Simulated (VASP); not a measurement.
# Where the states of 1T-GeF₂ monolayer lie

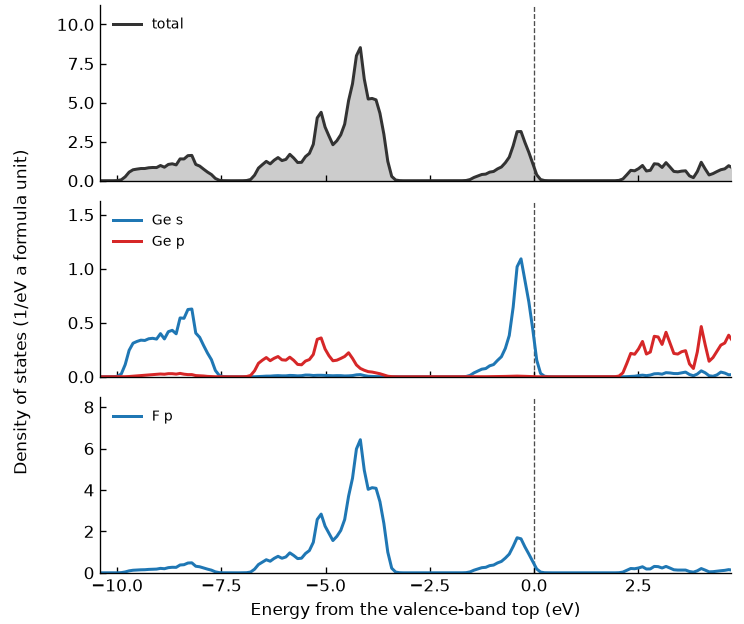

1T-GeF₂ monolayer; a = 2.947 Å in the plane. An r²SCAN calculation by VASP (a plane-wave cutoff of 520 eV and 18 × 18 × 1 k-points). Zero is the top of the valence band.

Between 0 and 2.22 eV the mesh has no states: that is the gap. The filled states reach without a break from zero down to about −1.5 eV and hold 2 electrons a formula unit; taken together they are mostly F p (about 55 %), then Ge s (30 %). The next group, from −6.8 to −3.3 eV, holds 10 electrons: mostly F p (about 70 %). Below them, between −9.9 and −7.5 eV, lie states for 2 electrons: a mix of Ge s (40 %) and F p (25 %). The run's other 4 electrons a formula unit lie deeper. In the first eV above the gap the states are a mix of Ge p (35 %) and F p (30 %). r²SCAN as a rule gives too small a gap, so the measured one is probably larger. The curves by orbital and the shares of the total count only what lies inside spheres round the atoms; the rest lies between them. Whether such a sheet can be made isn't asked here.

Run time: 94 s on 2 MPI ranks of AMD EPYC 9R45 (Zen 5), shared host (VASP, SCF, bands and DOS, r2SCAN, GeF2, 3 atoms, k-mesh 18×18×1, cutoff 520 eV).
